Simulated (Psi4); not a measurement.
**CH3Mg (SMILES [CH3][Mg]) at UMP3/cc-pVTZ**

Aim: the energy change on altering one bond length of CH3Mg at UMP3/cc-pVTZ, from 2 runs. 

The calculation is run with Psi4 1.11.

3 further runs of the same task are left out: 3 set aside as unsound or not needed.

### Step 1. The system as given

CH3Mg has 5 atoms, charge 0, and is taken as a doublet. As SMILES, `[CH3][Mg]`. The coordinates come from a PBE0-D4/def2-TZVP relaxation.

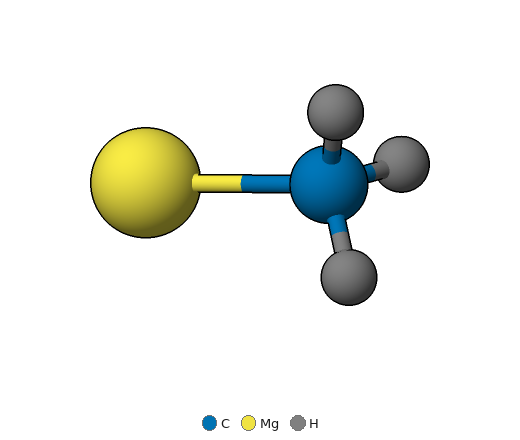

The structure, seen from a chosen angle (carbon blue, magnesium yellow, hydrogen grey).

### Step 2. A single-point energy at UMP3/cc-pVTZ

calc.inp

```
memory 1.6 GB

molecule m {
  0 2
  C      0.17876809    -0.29536419    -0.20598015
  Mg    -1.57092933     2.63408925     1.87782085
  H      0.67179764    -1.87309653     1.03670375
  H     -1.09320656    -0.99588567    -1.67845474
  H      1.90805647     0.39117331    -1.10832437
  units au
  symmetry c1
  no_reorient
  no_com
}

set {
  basis           cc-pVTZ
  reference       uhf
  puream          true
  e_convergence   1e-09
  d_convergence   1e-08
  scf_type        pk
  num_frozen_docc 2
  maxiter         200
  mp_type         conv
}

energy_value, wavefunction = energy("mp3", return_wfn=True)
print_variables()
```

The run is started by

```console
$ psi4 calc.inp calc.out -n 1
```

calc.out:

```text
[...]
  Running in c1 symmetry.
[...]
  Nuclear repulsion =   34.659792063760442
[...]
  Multiplicity = 2
[...]
  Nalpha       = 11
  Nbeta        = 10
[...]
    Number of basis functions: 106
[...]
   @UHF iter   1:  -239.06366756462580   -6.03462e-01   4.59620e-03 ADIIS/DIIS
[...]
   @UHF iter  13:  -239.21144695103624   -8.04334e-12   6.43244e-09 DIIS
[...]
   @S^2 Observed:                7.618910241E-01
[...]
    Orbital Energies [Eh]
    ---------------------
    Alpha Occupied:
       1A    -49.027289     2A    -11.169856     3A     -3.769230
       4A     -2.285855     5A     -2.285514     6A     -2.285514
       7A     -0.885961     8A     -0.512528     9A     -0.512497
      10A     -0.387726    11A     -0.250931
    Alpha Virtual:
      12A      0.033328    13A      0.033329    14A      0.072226
      15A      0.116707    16A      0.167348    17A      0.167348
      18A      0.234483    19A      0.244023    20A      0.244027
      21A      0.268412    22A      0.314876    23A      0.314880
      24A      0.338258    25A      0.338259    26A      0.450574
[...]
  @UHF Final Energy:  -239.21144695103624
   => Energetics <=
    Nuclear Repulsion Energy =             34.6597920637604417
    One-Electron Energy =                -401.3483840801278006
    Two-Electron Energy =                 127.4771450653311007
    Total Energy =                       -239.2114469510362369
  UHF NO Occupations:
  HONO-2 :    9  A 1.9999458
  HONO-1 :   10  A 1.9941930
[...]
 Multipole Moments:
 ------------------------------------------------------------------------------------
     Multipole            Electronic (a.u.)      Nuclear  (a.u.)        Total (a.u.)
 ------------------------------------------------------------------------------------
 L = 1.  Multiply by 2.5417464519 to convert [e a0] to [Debye]
 Dipole X            :         16.1202494          -16.2918959           -0.1716464
 Dipole Y            :        -27.0716488           27.3590770            0.2874282
 Dipole Z            :        -19.3434477           19.5478939            0.2044463
 Magnitude           :                                                    0.3922700
[...]
	SCS-MP2 Total Energy (a.u.)        :  -239.44465651956261
	SOS-MP2 Total Energy (a.u.)        :  -239.44657136802812
[...]
	SOS-PI-MP2 Total Energy (a.u.)     :  -239.46465786164288
[...]
	MP2 Total Energy (a.u.)            :  -239.44082682263161
[...]
	SCS-MP3 Total Energy (a.u.)        :  -239.44886354561413
[...]
	MP3 Total Energy (a.u.)            :  -239.45765492683773
[...]
```

Wall time 21 s (1 thread of AMD EPYC 9R45 (Zen 5), shared host); peak memory 1.5 GiB.

### Step 3. The distorted shape, same level

ch3mg.xyz

```xyz
5
CH3Mg
C      0.372386    -0.621387    -0.439829
Mg    -0.831300     1.393900     0.993700
H      0.633286    -1.456287     0.217771
H     -0.300714    -0.992087    -1.219029
H      1.287486    -0.258087    -0.917329
```

run.py

```python
import psi4

psi4.set_memory(1600000000)
psi4.set_num_threads(1)
psi4.core.set_output_file('psi4.out', False)

with open('ch3mg.xyz') as f:
    atoms = ''.join(f.readlines()[2:])
geom = psi4.geometry('0 2\n' + atoms + 'symmetry c1')

psi4.set_options({
    'basis': 'cc-pVTZ',
    'reference': 'uhf',
    'puream': True,
    'e_convergence': 1e-09,
    'd_convergence': 1e-08,
    'scf_type': 'pk',
    'num_frozen_docc': 2,
    'maxiter': 200,
    'mp_type': 'conv',
})

E, wfn = psi4.energy("mp3", molecule=geom, return_wfn=True)
print(f'mp3 energy: {E:.10f} Eh')
```

The run is started by

```console
$ python run.py
```

psi4.out:

```text
[...]
  Running in c1 symmetry.
[...]
  Nuclear repulsion =   29.228697375686771
[...]
  Multiplicity = 2
[...]
  Nalpha       = 11
  Nbeta        = 10
[...]
    Number of basis functions: 106
[...]
   @UHF iter   1:  -239.01235321845479   -7.09021e-01   4.46829e-03 ADIIS/DIIS
[...]
   @UHF iter  17:  -239.18778559920349   -7.92966e-12   2.07602e-09 DIIS
[...]
   @S^2 Observed:                9.033315372E-01
[...]
    Orbital Energies [Eh]
    ---------------------
    Alpha Occupied:
       1A    -49.040166     2A    -11.225393     3A     -3.775834
       4A     -2.291646     5A     -2.291646     6A     -2.290835
       7A     -0.923738     8A     -0.540022     9A     -0.539990
      10A     -0.408715    11A     -0.257117
    Alpha Virtual:
      12A      0.036369    13A      0.036369    14A      0.069341
      15A      0.127586    16A      0.175602    17A      0.175602
      18A      0.200405    19A      0.226735    20A      0.236452
      21A      0.236457    22A      0.313825    23A      0.313826
      24A      0.324706    25A      0.324706    26A      0.434290
[...]
  @UHF Final Energy:  -239.18778559920349
   => Energetics <=
    Nuclear Repulsion Energy =             29.2286973756867710
    One-Electron Energy =                -390.1734562677003169
    Two-Electron Energy =                 121.7569732928100734
    Total Energy =                       -239.1877855992034938
  UHF NO Occupations:
  HONO-2 :    9  A 1.9990763
  HONO-1 :   10  A 1.9224177
[...]
 Multipole Moments:
 ------------------------------------------------------------------------------------
     Multipole            Electronic (a.u.)      Nuclear  (a.u.)        Total (a.u.)
 ------------------------------------------------------------------------------------
 L = 1.  Multiply by 2.5417464519 to convert [e a0] to [Debye]
 Dipole X            :         -2.5461028            2.5096582           -0.0364446
 Dipole Y            :          4.2631397           -4.2020987            0.0610410
 Dipole Z            :          3.0324356           -2.9890240            0.0434116
 Magnitude           :                                                    0.0832993
[...]
	SCS-MP2 Total Energy (a.u.)        :  -239.40703727968815
	SOS-MP2 Total Energy (a.u.)        :  -239.40998120108114
[...]
	SOS-PI-MP2 Total Energy (a.u.)     :  -239.42707317045637
[...]
	MP2 Total Energy (a.u.)            :  -239.40114943690219
[...]
	SCS-MP3 Total Energy (a.u.)        :  -239.41217029695372
[...]
	MP3 Total Energy (a.u.)            :  -239.42168150596441
[...]
```

The script printed:

```text
mp3 energy: -239.4216815060 Eh
```

Run time: 21 s. Hardware: 1 thread of AMD EPYC 9R45 (Zen 5), shared host; peak memory 1.5 GiB.

### Step 4. Summary of results

At UMP3/cc-pVTZ, 2 core orbitals frozen:

| quantity | value |
| --- | --- |
| first shape: total energy | -239.45765 Eh |
| first shape: HOMO energy (Hartree–Fock orbitals) (highest over α and β) | -6.83 eV |
| first shape: LUMO energy (Hartree–Fock orbitals) (lowest over α and β) | 0.60 eV |
| first shape: correlation energy (2 core orbitals frozen) | -246.2 mEh |
| first shape: ⟨S²⟩ of the reference determinant | 0.762 |
| distorted shape: total energy | -239.42168 Eh |
| distorted shape: HOMO energy (Hartree–Fock orbitals) (highest over α and β) | -7.00 eV |
| distorted shape: LUMO energy (Hartree–Fock orbitals) (lowest over α and β) | 0.74 eV |
| distorted shape: correlation energy (2 core orbitals frozen) | -233.9 mEh |
| distorted shape: ⟨S²⟩ of the reference determinant | 0.903 |
| energy change with the C1–Mg2 bond stretched from 2.116 to 2.750 Å | 0.979 eV |

In words: With the C1–Mg2 bond stretched from 2.116 to 2.750 Å the energy rises by 0.98 eV (22.6 kcal/mol). The first shape isn't relaxed at this level, so the change isn't measured from a minimum. ⟨S²⟩ (distorted shape) is 0.90 where a pure doublet has 0.75: the reference is spin-contaminated.
